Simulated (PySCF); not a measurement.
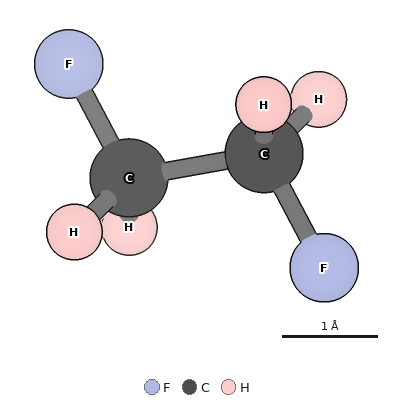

Fig. 1: The starting structure (ball-and-stick view, seen at a tilt).

# Run report: C2H4F2, geometry relaxation

C2H4F2 (1,2-difluoroethane), SMILES FCCF, computed with PBE0-D3(BJ)/def2-SVP geometry optimisation, gas phase (PySCF 2.14.0).

### Input
```
{"job": {"xc": "PBE0", "basis": "def2-SVP", "d3": "d3bj", "grid": 1, "kind": "geom"}, "charge": 0, "multiplicity": 1}
F     -1.466313     0.924664    -0.365759
C     -0.735351    -0.188261    -0.049590
C      0.739925     0.192249     0.037651
F      1.473394    -0.920273     0.348973
H     -1.102397    -0.563369     0.911232
H     -0.905620    -0.929992    -0.836614
H      0.908716     0.932082     0.826716
H      1.105761     0.571725    -0.921739
```

The first line tells a small driver script what to run in PySCF; the rest is the geometry in Å.

Hardware: 1 CPU thread, shared host.

Launch command:
```bash
OMP_NUM_THREADS=1 python <driver script> task.json out
```

### The program's output
```
step   0  E = -277.79016156  max force = 0.010457
step   1  E = -277.78597866  max force = 0.019644
step   2  E = -277.79088403  max force = 0.003544
step   3  E = -277.79109107  max force = 0.000270
step   4  E = -277.79109319  max force = 0.000146
optimisation converged
```

### Trajectory as extended XYZ (Å, eV, eV/Å), 5 frames, from step=0 to step=4
```
8
Properties=species:S:1:pos:R:3:forces:R:3 step=0 energy=-7559.05532
F    -1.4663    0.9247   -0.3658    0.0265   0.2737  -0.0448
C    -0.7353   -0.1883   -0.0496    0.2060   0.5377  -0.0896
C     0.7399    0.1923    0.0377   -0.2055  -0.5363   0.0858
F     1.4734   -0.9203    0.3490   -0.0317  -0.2718   0.0502
H    -1.1024   -0.5634    0.9112    0.0741  -0.2872   0.2133
H    -0.9056   -0.9300   -0.8366    0.1119  -0.3456  -0.0617
H     0.9087    0.9321    0.8267   -0.1044   0.3425   0.0666
H     1.1058    0.5717   -0.9217   -0.0768   0.2870  -0.2198
8
Properties=species:S:1:pos:R:3:forces:R:3 step=1 energy=-7558.94150
F     1.0950    1.1780   -0.7453    0.0014   0.0361   0.1469
C     0.7239   -0.0349   -0.2311    0.3679   0.2537   1.0066
C    -0.7200    0.0398    0.2182   -0.3511  -0.2491  -1.0102
F    -1.0884   -1.1726    0.7350   -0.0099  -0.0416  -0.1427
H     0.9664   -0.8089   -0.9853   -0.5558  -0.0319   0.1982
H     1.2726   -0.2678    0.6948    0.6419   0.0714  -0.1344
H    -1.2698    0.2699   -0.7078   -0.6441  -0.0694   0.1357
H    -0.9615    0.8152    0.9712    0.5497   0.0307  -0.2002
8
Properties=species:S:1:pos:R:3:forces:R:3 step=2 energy=-7559.07498
F     1.1047    1.1903   -0.7073    0.0003   0.0403   0.0179
C     0.7379   -0.0210   -0.1875   -0.0672  -0.0483  -0.1124
C    -0.7335    0.0256    0.1745    0.0700   0.0488   0.1143
F    -1.0990   -1.1847    0.6973   -0.0028  -0.0435  -0.0179
H     0.9043   -0.8073   -0.9393    0.0673  -0.0717  -0.0707
H     1.3663   -0.2497    0.6946   -0.1818   0.0459  -0.0382
H    -1.3630    0.2520   -0.7074    0.1822  -0.0444   0.0371
H    -0.8996    0.8133    0.9250   -0.0681   0.0731   0.0698
8
Properties=species:S:1:pos:R:3:forces:R:3 step=3 energy=-7559.08061
F     1.1003    1.1936   -0.7064   -0.0030  -0.0021  -0.0003
C     0.7343   -0.0216   -0.1940    0.0091  -0.0139   0.0086
C    -0.7299    0.0263    0.1812   -0.0088   0.0130  -0.0083
F    -1.0950   -1.1881    0.6962    0.0025   0.0022  -0.0001
H     0.9089   -0.8097   -0.9462    0.0030   0.0136  -0.0072
H     1.3482   -0.2475    0.6946   -0.0053   0.0050  -0.0031
H    -1.3445    0.2500   -0.7074    0.0058  -0.0040   0.0028
H    -0.9042    0.8158    0.9319   -0.0032  -0.0139   0.0075
8
Properties=species:S:1:pos:R:3:forces:R:3 step=4 energy=-7559.08067
F     1.0994    1.1952   -0.7046    0.0001   0.0075   0.0018
C     0.7346   -0.0208   -0.1935    0.0021  -0.0039   0.0025
C    -0.7301    0.0254    0.1807   -0.0021   0.0033  -0.0022
F    -1.0942   -1.1898    0.6942   -0.0002  -0.0072  -0.0024
H     0.9112   -0.8068   -0.9472   -0.0011   0.0048  -0.0015
H     1.3477   -0.2465    0.6955    0.0004   0.0014   0.0003
H    -1.3438    0.2492   -0.7084   -0.0001  -0.0007  -0.0004
H    -0.9065    0.8128    0.9329    0.0011  -0.0052   0.0019
```

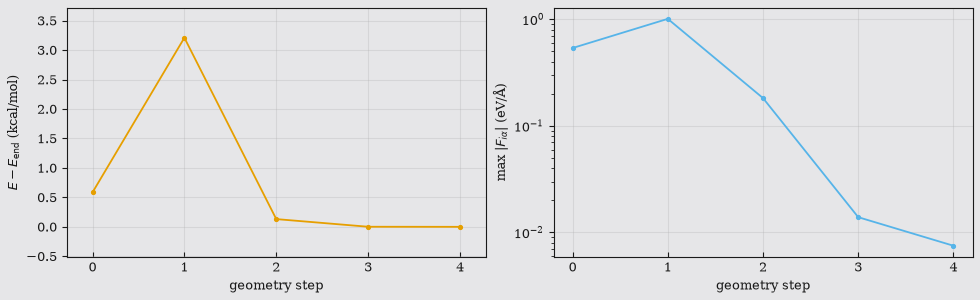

Fig. 2: Progress of the relaxation, step by step (steps are counted from 0).

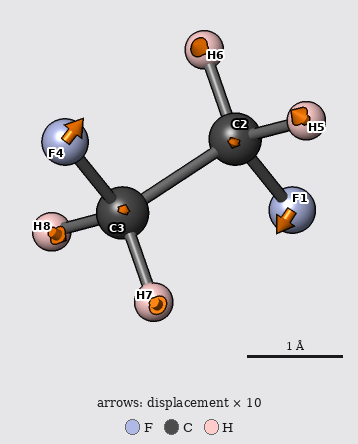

Fig. 3: The starting structure with the displacements as orange arrows, magnified 10 times (ball-and-stick view, seen at a tilt). The two geometries are laid on each other by the best rigid fit. The largest move after the best rigid fit is that of F4, 0.033 Å. Largest moves by element: F 0.033 Å, H 0.026 Å, C 0.011 Å. Distances before and after: C2–C3 1.526 → 1.512 Å, C2–H5 1.095 → 1.103 Å. After 4 geometry steps the energy has fallen by 0.58 kcal/mol. Largest force component: 0.54 eV/Å at the start, 0.0075 eV/Å at the end. (Atoms are counted from 1 in the order of the input.)

### Results in brief

```tsv
quantity	value
outcome	converged
total energy	−277.791093 hartree
dipole moment	0.00 D
point group	C2h
wall time	9.4 s
peak memory	0.32 GiB
```

Hardware: one thread of Arm Neoverse V1. The machine was shared with other jobs.
